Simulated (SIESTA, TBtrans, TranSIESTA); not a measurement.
# 3 layers of V in Fe(100), on the host's in-plane sites: electron transport, part 2 of 4

Aim: the magnetoresistance of 3 layers of V in Fe(100), on the host's in-plane sites. The current runs along the third cell vector; the first and last atoms are layers of the leads.

SIESTA 5.4.2, TranSIESTA 5.4.2 and TBtrans 5.4.2; LDA, numerical atomic orbitals (SZP), PseudoDojo norm-conserving files converted to PSML; Green functions with half-infinite leads (the session's first sound run).

So far. Step 2 (One principal layer of the lead): SIESTA lists orbital radii in bohr. The longest on the lead's atoms, 6.52 bohr, is 3.45 Å, so two such orbitals overlap up to 6.90 Å; the nearest atoms of layers two apart are 10.11 Å apart. The projectors of the pseudopotentials let the Hamiltonian reach a little farther than the overlap.

## 3. The junction at zero bias, case parallel

This step: LDA, numerical atomic orbitals (SZP), PseudoDojo norm-conserving files converted to PSML; open system by non-equilibrium Green functions (TranSIESTA 5.4.2).

Now the junction itself. A periodic cycle gives a start, then the density is found from Green functions with open boundaries, summed on a complex contour that starts below the deepest valence shell.

File DEV.fdf:

```
SystemLabel DEV
NumberOfAtoms 20
NumberOfSpecies 2
%block ChemicalSpeciesLabel
  1 26 Fe
  2 23 V
%endblock ChemicalSpeciesLabel
LatticeConstant 1.0 Ang
%block LatticeVectors
  2.830000 0.000000 0.000000
  0.000000 2.830000 0.000000
  0.000000 0.000000 29.061474
%endblock LatticeVectors
AtomicCoordinatesFormat Ang
%block AtomicCoordinatesAndAtomicSpecies
  0.000000 0.000000 0.707500 1
  1.415000 1.415000 2.122500 1
  0.000000 0.000000 3.537500 1
  1.415000 1.415000 4.952500 1
  0.000000 0.000000 6.367500 1
  1.415000 1.415000 7.782500 1
  0.000000 0.000000 9.197500 1
  1.415000 1.415000 10.612500 1
  0.000000 0.000000 12.154412 2
  1.415000 1.415000 13.823237 2
  0.000000 0.000000 15.492062 2
  1.415000 1.415000 17.033974 1
  0.000000 0.000000 18.448974 1
  1.415000 1.415000 19.863974 1
  0.000000 0.000000 21.278974 1
  1.415000 1.415000 22.693974 1
  0.000000 0.000000 24.108974 1
  1.415000 1.415000 25.523974 1
  0.000000 0.000000 26.938974 1
  1.415000 1.415000 28.353974 1
%endblock AtomicCoordinatesAndAtomicSpecies
%block DM.InitSpin
  1 2.50
  2 2.50
  3 2.50
  4 2.50
  5 2.50
  6 2.50
  7 2.50
  8 2.50
  12 2.50
  13 2.50
  14 2.50
  15 2.50
  16 2.50
  17 2.50
  18 2.50
  19 2.50
  20 2.50
%endblock DM.InitSpin
XC.Functional LDA
XC.Authors PW92
PAO.BasisSize SZP
PAO.EnergyShift 0.01 Ry
PAO.SplitNorm 0.15
Mesh.Cutoff 300 Ry
ElectronicTemperature 300 K
Spin polarized
MaxSCFIterations 200
SCF.MustConverge true
SCF.DM.Tolerance 0.002
SCF.H.Tolerance 0.03 eV
TS.SCF.DM.Tolerance 0.0001
TS.SCF.H.Tolerance 2.205e-04 Ry
SCF.Mixer.Method Pulay
SCF.Mixer.Weight 0.05
SCF.Mixer.History 10
WriteMullikenPop 1
%block kgrid.MonkhorstPack
  10 0 0 0.0
  0 10 0 0.0
  0 0 2 0.0
%endblock kgrid.MonkhorstPack
%block TS.Elecs
  Left
  Right
%endblock TS.Elecs
%block TS.Elec.Left
  HS ELEC.TSHS
  DM-init bulk
  chemical-potential Left
  semi-inf-direction -A3
  electrode-position 1
  bulk true
  Eta 0.0001 eV
  Out-of-core true
  tbt.Out-of-core false
%endblock TS.Elec.Left
%block TS.Elec.Right
  HS ELEC.TSHS
  DM-init bulk
  chemical-potential Right
  semi-inf-direction +A3
  electrode-position end -1
  bulk true
  Eta 0.0001 eV
  Out-of-core true
  tbt.Out-of-core false
%endblock TS.Elec.Right
%block TS.ChemPots
  Left
  Right
%endblock TS.ChemPots
%block TS.ChemPot.Left
  mu V/2
  contour.eq
    begin
      C-Left
      T-Left
    end
%endblock TS.ChemPot.Left
%block TS.Contour.C-Left
  part circle
  from -110.0 eV + V/2 to -10 kT + V/2
  points 40
  method g-legendre
%endblock TS.Contour.C-Left
%block TS.Contour.T-Left
  part tail
  from prev to inf
  points 10
  method g-fermi
%endblock TS.Contour.T-Left
%block TS.ChemPot.Right
  mu -V/2
  contour.eq
    begin
      C-Right
      T-Right
    end
%endblock TS.ChemPot.Right
%block TS.Contour.C-Right
  part circle
  from -110.0 eV - V/2 to -10 kT - V/2
  points 40
  method g-legendre
%endblock TS.Contour.C-Right
%block TS.Contour.T-Right
  part tail
  from prev to inf
  points 10
  method g-fermi
%endblock TS.Contour.T-Right
TS.Elecs.Neglect.Principal true
TS.Contours.Eq.Pole 2.5 eV
%block TS.Contours.nEq
  neq
%endblock TS.Contours.nEq
%block TS.Contour.nEq.neq
  part line
  from -|V|/2 - 5 kT to |V|/2 + 5 kT
  delta 0.02 eV
  method mid-rule
%endblock TS.Contour.nEq.neq
Diag.ParallelOverK true
SaveElectrostaticPotential true
DM.UseSaveDM true
SolutionMethod transiesta
TS.Voltage 0 eV
TS.SCF.dQ.Converge false
TS.Contours.nEq.Eta 0.005 eV
```

The run is started by

```
OMP_NUM_THREADS=1 mpirun -n 4 siesta DEV.fdf > parallel.scf0.out
```

Output:

```text
[set-up: chosen lines alone; mixer, timer, moment and ruler lines and repeats of a warning are left out throughout]
                           *  WELCOME TO SIESTA  *
reinit: Reading from file DEV.fdf
reinit: System Label: DEV
Semicore shell(s) with  8 electrons included in the valence for Fe
Semicore shell(s) with  8 electrons included in the valence for V
# WARNING: This information might be incomplete!
siesta: System type = bulk
initatomlists: Number of atoms, orbitals, and projectors:     20   260   360
redata: Spin configuration                          = collinear
redata: Mesh Cutoff                                 =   300.0000 Ry
redata: Max. number of SCF Iter                     =      200
Total number of electrons:   311.000000
siesta: k-grid: Number of k-points = 116
Electrode: Left has very few k-points in the semi-infinite direction, at least 20 is recommended.
ts: Voltage                                         =    0.0000 Volts
ts: Electronic temperature                          =  300.000000 K
ts: Solution method                                 =    BTD
ts:           >> Electrodes <<
ts: >> Left
ts:   Semi-infinite direction for electrode         = negative wrt. E3
ts:   Chemical shift                                =    0.000000 eV
ts:   Electronic temperature                        =  300.000000 K
ts:   Bulk H, S in electrode region                 =    T
ts: >> Right
ts:   Semi-infinite direction for electrode         = positive wrt. E3
ts:   Chemical shift                                =    0.000000 eV
ts:   Electronic temperature                        =  300.000000 K
ts:   Bulk H, S in electrode region                 =    T
ts:            >> Residual contour <<
ts:    Number of poles                              =   16
ts:          >> Equilibrium contour <<
 Left principal cell is perfect!
 Right principal cell is perfect!
Attempting to read DM, EDM from TSDE file... Failed...
Attempting to read DM from file... Failed...
transiesta: Initialization run using siesta
InitMesh: MESH = 30 x 30 x 320 = 288000
InitMesh: Mesh cutoff (required, used) =   300.000   310.579 Ry
[...]
iscf     Eharris(eV)        E_KS(eV)     FreeEng(eV)     dDmax    Ef(eV) dHmax(eV)
   scf:    1   -60217.035250   -62721.028153   -62721.091066  0.912270 -2.795262537.954321
   scf:    2   155576.030657     4124.837351     4124.815391  0.854691  7.402839**********
   scf:    3   -78321.317131   -60049.363252   -60049.419772  0.889030 -2.525947881.416680
   scf:    4   -64224.370283   -63875.045293   -63875.082394  0.353784 -2.473801 90.971797
   scf:    5   -63865.109165   -63881.790067   -63881.833989  0.063536 -2.660591105.340515
   scf:    6   -63913.379607   -63917.685241   -63917.728077  0.046663 -2.925431  7.490137
   scf:    7   -63922.756047   -63920.789440   -63920.830772  0.029436 -3.238810 12.157825
   scf:    8   -63897.562369   -63914.546733   -63914.586601  0.030997 -3.721043 37.378666
   scf:    9   -63884.099729   -63906.312164   -63906.351261  0.038948 -4.358067 78.350614
   scf:   10   -63853.922069   -63914.868475   -63914.910933  0.099489 -4.456862 64.228770
   scf:   11   -63926.108681   -63921.014301   -63921.056294  0.013713 -4.549312 47.560633
   scf:   12   -63919.337124   -63927.478380   -63927.520068  0.046451 -4.676725 18.311645
   scf:   13   -63928.876490   -63928.634259   -63928.676177  0.010944 -4.646498  2.204868
   scf:   14   -63928.681981   -63928.665754   -63928.707503  0.002066 -4.641203  0.294802
   scf:   15   -63928.656440   -63928.663374   -63928.705083  0.000843 -4.641358  1.160190
   scf:   16   -63928.730221   -63928.698636   -63928.739999  0.005154 -4.628926  0.355106
   scf:   17   -63928.711841   -63928.705522   -63928.747001  0.001714 -4.619652  0.360844
   scf:   18   -63928.705497   -63928.705537   -63928.747009  0.000310 -4.618576  0.291760
   scf:   19   -63928.715518   -63928.710903   -63928.752641  0.002190 -4.612465  0.342295
   scf:   20   -63928.707413   -63928.709477   -63928.751107  0.000924 -4.610777  0.144183
   scf:   21   -63928.719591   -63928.714580   -63928.756583  0.002664 -4.606747  0.244995
   scf:   22   -63928.725521   -63928.719772   -63928.762229  0.003912 -4.601274  0.214809
   scf:   23   -63928.721682   -63928.720881   -63928.763378  0.001247 -4.600298  0.080083
   scf:   24   -63928.721484   -63928.721232   -63928.763751  0.000648 -4.601415  0.129037
[... further lines left out ...]
ts-q:   118.528    95.533     0.474    95.533     0.465  0.383E-03  0.344E+02
ts-scf:   14   -80388.533882   -80388.529064   -80388.529064  0.000218 -4.604349  0.007368
ts-q:   118.529    95.533     0.473    95.533     0.465  0.171E-03  0.344E+02
ts-scf:   15   -80388.496014   -80388.512491   -80388.512491  0.001170 -4.604349  0.014786
ts-q:   118.529    95.533     0.473    95.533     0.465  0.165E-03  0.344E+02
ts-scf:   16   -80388.511203   -80388.511846   -80388.511846  0.000080 -4.604349  0.013888
ts-q:   118.529    95.533     0.473    95.533     0.465  0.954E-04  0.344E+02
ts-scf:   17   -80388.508261   -80388.510048   -80388.510048  0.000225 -4.604349  0.009106
ts-q:   118.530    95.533     0.473    95.533     0.465  0.129E-03  0.344E+02
ts-scf:   18   -80388.526087   -80388.518047   -80388.518047  0.000881 -4.604349  0.009198
ts-q:   118.530    95.533     0.472    95.533     0.465  0.233E-03  0.344E+02
ts-scf:   19   -80388.527838   -80388.522948   -80388.522948  0.000274 -4.604349  0.006091
ts-q:   118.530    95.533     0.472    95.533     0.465  0.233E-03  0.344E+02
ts-scf:   20   -80388.523902   -80388.523424   -80388.523424  0.000173 -4.604349  0.002441
ts-q:   118.530    95.533     0.472    95.533     0.465  0.281E-03  0.344E+02
ts-scf:   21   -80388.522475   -80388.522953   -80388.522953  0.000031 -4.604349  0.003062
ts-q:   118.530    95.533     0.472    95.533     0.465  0.306E-03  0.344E+02
ts-scf:   22   -80388.521924   -80388.522439   -80388.522439  0.000166 -4.604349  0.003807
ts-q:   118.530    95.533     0.472    95.533     0.465  0.179E-03  0.344E+02
ts-scf:   23   -80388.518471   -80388.520444   -80388.520444  0.000239 -4.604349  0.004383
ts-q:   118.531    95.533     0.472    95.533     0.465  0.325E-03  0.344E+02
ts-scf:   24   -80388.526076   -80388.523271   -80388.523271  0.000044 -4.604349  0.004237
ts-q:   118.530    95.533     0.472    95.533     0.465  0.276E-03  0.344E+02
ts-scf:   25   -80388.521786   -80388.522525   -80388.522525  0.000013 -4.604349  0.002019
SCF Convergence by DM+H criterion
max |DM_out - DM_in|         :     0.0000130728
max |H_out - H_in|      (eV) :     0.0020187389
     Q(TS) - Q(dev)          :     0.0002755299
SCF cycle converged after 25 iterations
[...]
siesta: E_KS(eV) =           -63928.9727
[...]
Max    0.854463    constrained
[...]
Max    0.854463    constrained
[...]
transiesta: Charge distribution, target =    311.00000
Total charge                  [Q]  :    172.69042    138.30985    311.00028
Device                        [D]  :     63.79911     54.73137
Left                          [E1] :    54.09589     41.43710
Left                 / device [C1] :     0.24961      0.22214
Right                         [E2] :    54.09589     41.43710
Right                / device [C2] :     0.22084      0.24421
Other                         [O]  :      0.22907      0.23793
Excess charge                [dQ]  :  2.75530E-04
[...]
siesta: Final energy (eV):
siesta:  Band Struct. =  -11085.556816
siesta:       Kinetic =   29292.837175
siesta:       Hartree =   21313.640675
siesta:         Edftu =       0.000000
siesta:       Eso     =       0.000000
siesta:    Ext. field =       0.000000
siesta:         Exch. =   -8365.749919
siesta:         Corr. =    -710.412924
siesta:     Bulk bias =       0.000000
siesta:   Exch.-corr. =   -9076.162843
siesta:  Ion-electron =  -73831.499680
siesta:       Ion-ion =  -31627.788075
siesta:       Ekinion =       0.000000
siesta: D3 dispersion =       0.000000
siesta:         Total =  -63928.972748
ts:         E-dN  =       0.000000
ts:     Band Stru =   -4131.223618
ts:       Kinetic =   10393.691637
ts:      Ion-elec =  -71391.903919
ts:         Total =  -80388.522525
siesta:         Fermi =      -4.604349
siesta: Atomic forces (eV/Ang):
siesta:      1    0.000000    0.000000   -0.028249
siesta:      2    0.000000    0.000000    0.012766
siesta:      3    0.000000   -0.000000   -0.006816
siesta:      4   -0.000000    0.000000   -0.012593
siesta:      5    0.000000   -0.000000    0.037378
siesta:      6   -0.000000    0.000000    0.048597
siesta:      7    0.000000    0.000000   -0.117125
siesta:      8    0.000000   -0.000000    0.790971
siesta:      9   -0.000000    0.000000   -0.385832
siesta:     10    0.000000   -0.000000   -0.015920
siesta:     11   -0.000000    0.000000    0.412126
siesta:     12    0.000000   -0.000000   -0.854463
siesta:     13    0.000000    0.000000    0.059662
siesta:     14   -0.000000    0.000000    0.081932
siesta:     15   -0.000000    0.000000   -0.032441
siesta:     16    0.000000    0.000000   -0.023580
siesta:     17   -0.000000    0.000000    0.013030
siesta:     18   -0.000000   -0.000000    0.008417
siesta:     19    0.000000    0.000000   -0.012296
siesta:     20    0.000000   -0.000000    0.028719
siesta: ----------------------------------------
siesta:    Tot   -0.000000   -0.000000    0.004287
[...]
WARNING: BASIS_ENTHALPY and BASIS_HARRIS_ENTHALPY files are deprecated. They will be removed in future releases.
[...]
Mulliken Atomic Populations:
Atom #   charge [q] valence [e]      Sz [e]  Species
     1    -0.000000   16.000000    2.108322  Fe
     2    -0.000000   16.000000    2.108322  Fe
     3    -0.000000   16.000000    2.108316  Fe
     4     0.000077   15.999923    2.108330  Fe
     5    -0.000835   16.000835    2.113397  Fe
     6    -0.001614   16.001614    2.121412  Fe
     7    -0.031573   16.031573    2.360770  Fe
     8     0.067852   15.932148    1.765348  Fe
     9    -0.077231   13.077231   -0.550124  V
    10     0.086397   12.913603   -0.054617  V
    11    -0.076682   13.076682   -0.553593  V
    12     0.069466   15.930534    1.773303  Fe
    13    -0.021774   16.021774    2.308613  Fe
    14    -0.015337   16.015337    2.020093  Fe
    15     0.001631   15.998369    2.102949  Fe
    16    -0.000772   16.000772    2.106430  Fe
    17     0.000118   15.999882    2.108336  Fe
    18     0.000003   15.999997    2.108321  Fe
    19     0.000000   16.000000    2.108322  Fe
    20     0.000000   16.000000    2.108322  Fe
-------------------------------------------
 Total    -0.000276               34.380573
[...]
Job completed
Job completed
```

Elapsed: 5.5 min, on 4 MPI ranks of Arm Neoverse V2, shared host; peak memory 0.96 GiB.

Numbers from this step:

```
orbitals                         : 260
excess charge of the open region : 2.76e-4 e
```

Mulliken moment by atom:

```csv
atom,Mulliken moment (μB)
Fe1,2.11
Fe2,2.11
Fe3,2.11
Fe4,2.11
Fe5,2.11
Fe6,2.12
Fe7,2.36
Fe8,1.77
V9,-0.55
V10,-0.06
V11,-0.55
Fe12,1.77
Fe13,2.31
Fe14,2.02
Fe15,2.10
Fe16,2.11
Fe17,2.11
Fe18,2.11
Fe19,2.11
Fe20,2.11
```

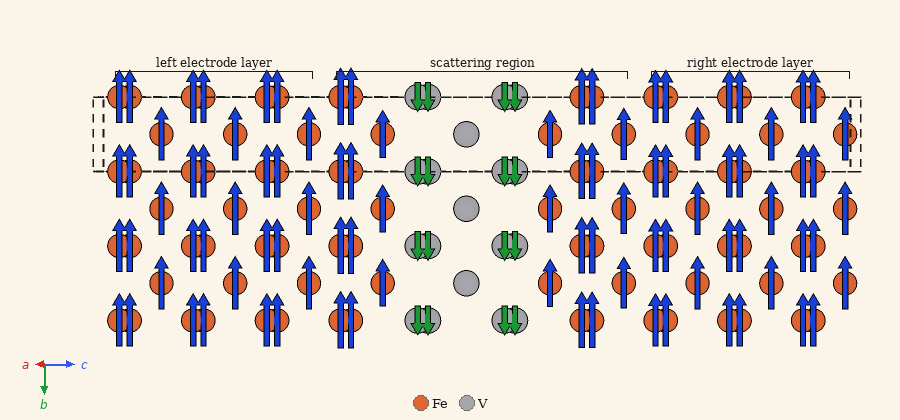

Mulliken moment as arrows, the longest 2.36 μB. Up and down stand for the sign. Arrows give size and sign along the axis of quantisation, drawn up and down the page. Each arrow also spans its atom, so small moments look longer than they are. The two directions have two colours. 1×3×1 cells are drawn. Some periodic images of atoms are drawn too.

The open region is not held to a fixed charge; it ends 2.8e-4 electron over neutrality, which is small.

[end of part 2 of 4]

[Logs are printed without paths, hosts, clocks, repeated set-up lines and the standing remarks that a program may print on its own settings, such as how far it seeks lower states.]

[Hosts, paths, dates, database ids (printed as entryN), source tags and the programs' standing remarks are cut or masked in the printed files.]

[The hand estimate by Mott's formula is printed only where it lies within 25 % of the full integral.]
